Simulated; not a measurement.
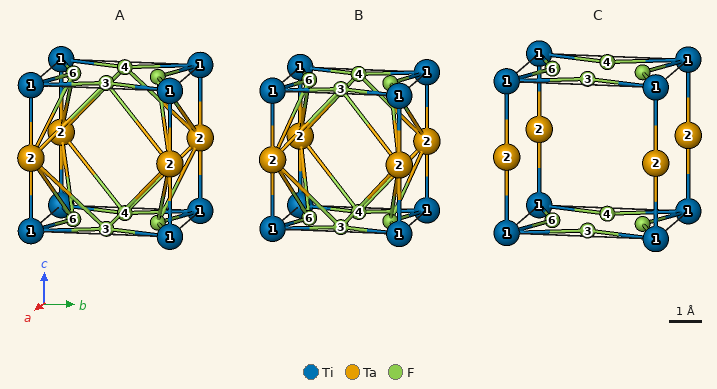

3 geometries from one relaxation of solid TaTiF4 (a generated structure, set up in P4/mmm) (coarse preliminary run), in shuffled order. Style: ball-and-stick. Shown: the cell of the calculation, slightly off an axis.

All numbers below come from DFT PBE, scalar-relativistic, plane waves, PAW. (plane-wave cutoff 420 eV; k-point mesh 4 × 4 × 4; occupations gaussian; smearing width 0.1 eV; collinear spin; cell and atoms relaxed; force threshold 0.04 eV/Å; at most 70 steps)

**Put them in the order of the run, from the start to the converged end.**

B, A, C. They are steps 0, 2, 12, at +1070 meV per atom, +179 meV per atom relative to the last. The largest moves relative to the cell, 0.085 Å, are those of F atoms. Ti and Ta stay in place. The volume changes by +52.1 %, with a = b 4.089 → 4.811 Å (+17.7 %), c 4.433 → 4.867 Å (+9.8 %). Some distances before and after: F–Ta 3.103 → 3.551 Å, F–F 1.470 → 1.899 Å, F–Ti 2.172 → 2.586 Å, Ta–Ti 2.216 → 2.434 Å. Bond angles that change, for instance: Ti–F–Ti 140.5° → 136.9°. The space group stays P4/mmm (No. 123). Over 9 accepted moves (12 points after the start) the energy falls by 1070 meV per atom. Largest force component: 8.8 eV/Å at the start, 0.0067 eV/Å at the end. The pressure goes from 61.35 to 0.12 GPa. At 3 points the geometry stayed and the basis and grid were re-selected for the new cell (energy shift of 96.9 meV per atom at most each time). The program noted that the starting moments weren't kept. The run may lie on a higher electronic state than the lowest, so the end point isn't shown to be the ground-state structure. Cost: 3.8 min on 1 thread of Intel(R) Xeon(R) Platinum 8259CL CPU @ 2.50GHz (Skylake/Cascade Lake) (shared host), peak memory 0.54 GiB.

Limits of the set-up: the k-point mesh is coarse for a cell with partly filled bands.
